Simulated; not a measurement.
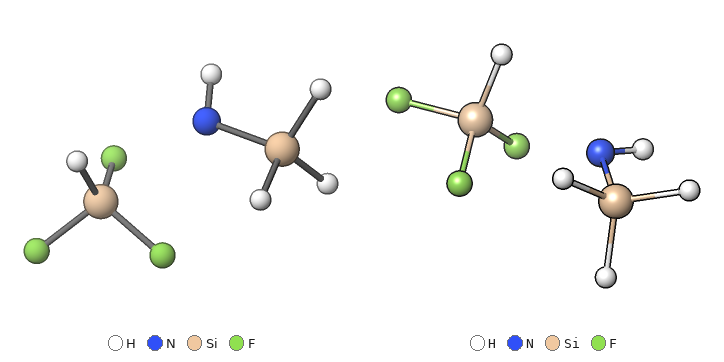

Simulated data, not a measurement (program: the program).

Two views of one molecule.

Charge 0, doublet.

Description:

The species is F₃H₅NSi₂. Judged by distances it falls into 2 fragments: F3HSi, H4NSi. This geometry has C1 symmetry. It is an open-shell species. Coordination: 1 N bent; 2 Si tetrahedral.

The PBE0-D4/def2-TZVP run behind this (11 atoms in its input) took 59 s of wall time on one NVIDIA H100 GPU, with 4 threads of AMD EPYC 7R13. The host and GPU were shared with other jobs. The program was a development build.
